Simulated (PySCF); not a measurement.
**Run report: CH₁₀Ge₂N₂, NMR shielding calculation**

CH₁₀Ge₂N₂, computed with GIAO PBE0/pcSseg-1 NMR shielding, non-relativistic, gas phase (PySCF 2.14.0).

The geometry comes from this level: PBE0-D3(BJ)/def2-SVP. Figures and captions count atoms from 1; the log counts them from 0 in places.

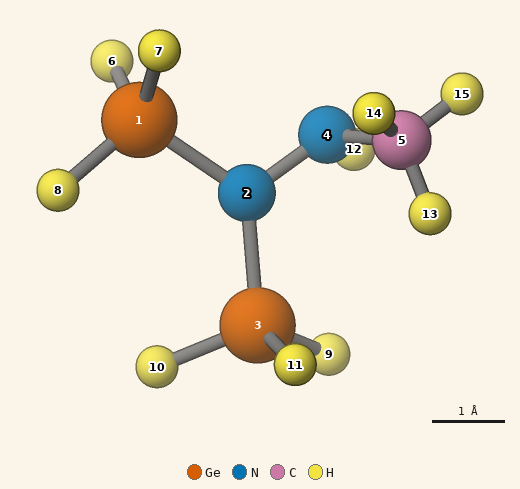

*The structure as given in the input (ball-and-stick view, seen on its broad side; atoms are numbered from 1 in the order of the input). Sticks mark near contacts.*

## Input
```
{"job": {"kind": "nmr", "xc": "PBE0", "basis": "pcSseg-1"}, "charge": 0, "multiplicity": 1}
Ge    -0.916849     1.887270    -0.274243
N     -0.326565     0.143445    -0.301114
Ge    -1.290215    -1.380013     0.114486
N      1.041289     0.073662    -0.616886
C      1.879318    -0.396117     0.459857
H     -0.799321     2.508377    -1.680249
H     -0.070580     2.711111     0.717300
H     -2.390401     1.855045     0.180118
H     -0.779230    -2.497664    -0.820842
H     -2.771365    -1.064209    -0.150361
H     -1.127274    -1.850921     1.578499
H      1.177513    -0.488938    -1.456470
H      1.601534    -1.398870     0.849660
H      1.831983     0.312297     1.301524
H      2.922229    -0.442366     0.110792
```

The first line tells a small driver script what to run in PySCF; the rest is the geometry in Å.

Launched with:
```bash
OMP_NUM_THREADS=1 python <driver script> task.json out
```

## Output
```
coarse grid: 54976 points
cycle   1  E = -4306.3260737168  dE = -1.115e+00  |g| = 1.207e+00  |ddm| = 3.599e+00
cycle   2  E = -4306.2725780497  dE =  5.350e-02  |g| = 1.236e+00  |ddm| = 1.166e+00
cycle   3  E = -4306.4103692472  dE = -1.378e-01  |g| = 2.209e-01  |ddm| = 8.197e-01
cycle   4  E = -4306.4188304737  dE = -8.461e-03  |g| = 9.183e-02  |ddm| = 2.409e-01
cycle   5  E = -4306.4204515941  dE = -1.621e-03  |g| = 9.307e-03  |ddm| = 8.377e-02
cycle   6  E = -4306.4204673484  dE = -1.575e-05  |g| = 4.069e-03  |ddm| = 1.115e-02
cycle   7  E = -4306.4204706096  dE = -3.261e-06  |g| = 7.793e-04  |ddm| = 3.381e-03
final grid: 112992 points
cycle   8  E = -4306.4204091414  dE = -2.226e-08  |g| = 9.005e-04  |ddm| = 1.964e-03
cycle   9  E = -4306.4204090119  dE =  1.295e-07  |g| = 1.241e-03  |ddm| = 1.506e-03
cycle  10  E = -4306.4204092970  dE = -2.851e-07  |g| = 8.912e-05  |ddm| = 8.299e-04
cycle  11  E = -4306.4204092988  dE = -1.821e-09  |g| = 2.563e-05  |ddm| = 1.097e-04
cycle  12  E = -4306.4204092988  dE = -6.821e-11  |g| = 5.396e-06  |ddm| = 1.937e-05
```

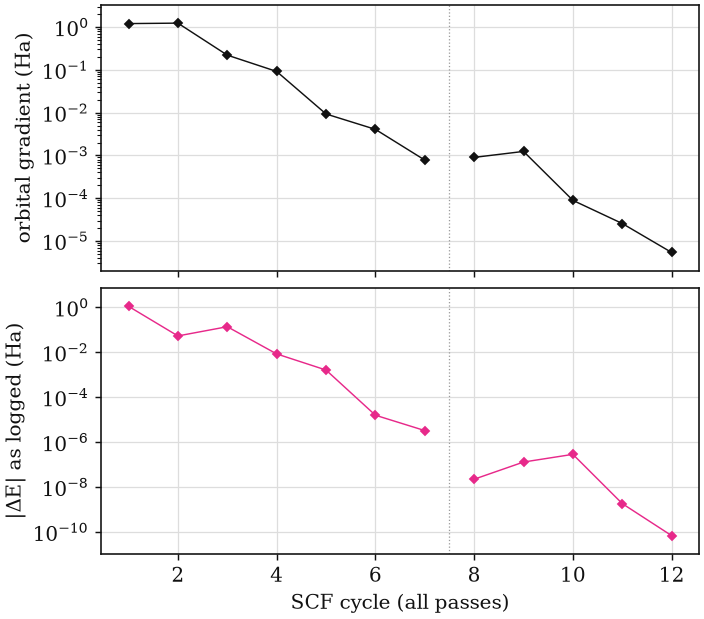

*Convergence of the self-consistent field: orbital gradient and size of the energy change against the SCF cycle. The dotted line marks the change from a coarse to the final integration grid.*

The first 7 cycles use a coarse grid, the final grid takes over at cycle 8, and the field converges after 12 cycles in all.

```
converged SCF energy = -4306.4204092988

GIAO shielding tensors (ppm)
atom      isotropic    diamagn.    paramagn.     s11        s22        s33       span
  0 Ge    1469.685    2755.584   -1285.900   1328.701   1435.319   1645.034    316.332
  1 N      209.139     332.631    -123.492    143.462    174.554    309.401    165.938
  2 Ge    1465.311    2756.611   -1291.300   1311.304   1425.323   1659.305    348.001
  3 N      176.871     315.710    -138.838    132.790    145.088    252.736    119.947
  4 C      144.118     245.845    -101.726    123.368    128.112    180.875     57.507
  5 H       26.532      28.191      -1.659     19.787     22.239     37.570     17.783
  6 H       26.490      28.444      -1.954     19.379     23.113     36.977     17.598
  7 H       26.733      28.851      -2.117     19.660     23.622     36.918     17.257
  8 H       26.785      29.093      -2.309     21.000     22.114     37.239     16.239
  9 H       26.667      28.905      -2.239     19.894     23.356     36.750     16.856
 10 H       26.020      28.783      -2.763     19.389     21.857     36.815     17.425
 11 H       29.294      33.721      -4.427     20.077     29.371     38.433     18.356
 12 H       28.718      30.402      -1.684     23.927     28.267     33.962     10.036
 13 H       28.722      30.096      -1.375     24.418     27.683     34.065      9.647
 14 H       28.823      28.459       0.364     24.585     25.831     36.053     11.468
```

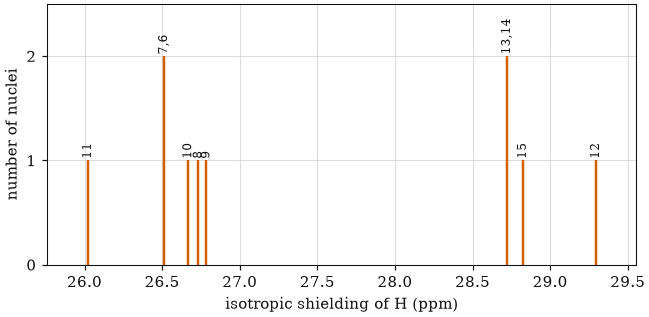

*Isotropic shieldings of the hydrogen nuclei in this fixed geometry, labelled by atom number; shielding grows to the right, so chemical shift grows to the left.*

The least shielded is H11 (26.0 ppm), the most shielded H12 (29.3 ppm).

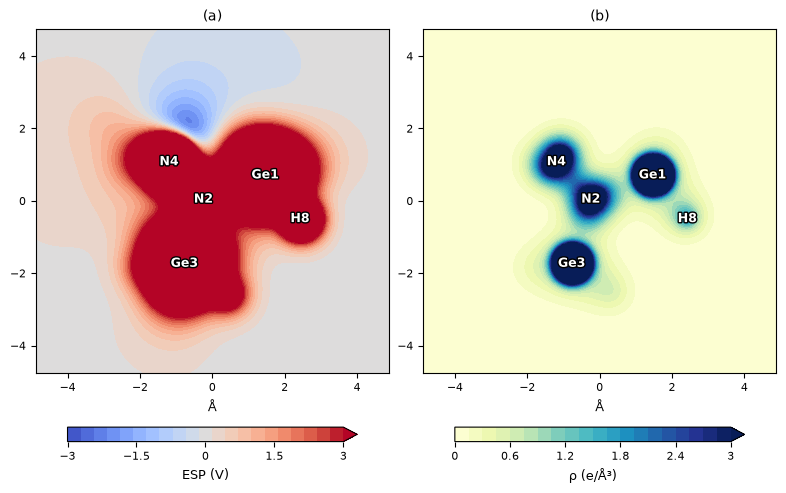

*(a) electrostatic potential; (b) electron density on the plane of atoms Ge1, N2 and N4.*

Ge–N (1.84 Å): ρ is about 0.95 e/Å³ halfway. Ge–H (1.54 Å): ρ at the midpoint is about 1.1 e/Å³, with its minimum of 0.89 e/Å³ about 0.9 Å from Ge.

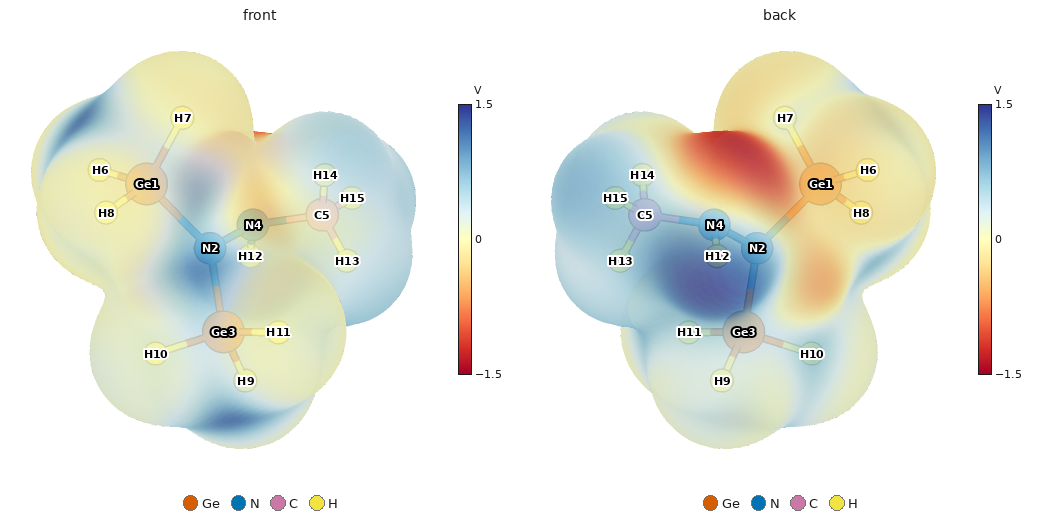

*The electrostatic potential painted on the density surface at 0.002 e/bohr³, seen at a tilt and from behind; the colour scale runs from red (negative) to blue (positive).*

Its dipole moment is 1.10 D.

## Results in brief

- outcome: converged
- total energy: −4306.420409 hartree
- HOMO: −6.53 eV
- LUMO: 0.43 eV
- dipole moment: 1.10 D
- isotropic shielding, Ge: 1465.3 to 1469.7 ppm
- isotropic shielding, N: 176.9 to 209.1 ppm
- isotropic shielding, C: 144.1 ppm
- isotropic shielding, H: 26.0 to 29.3 ppm
- hardware: 1 CPU thread, shared host
- wall time: 39 s
- peak memory: 1 GiB

Spin–orbit coupling is left out, which matters for the heavy atoms.

Hardware used: one thread of Arm Neoverse V2. The machine was shared with other jobs.
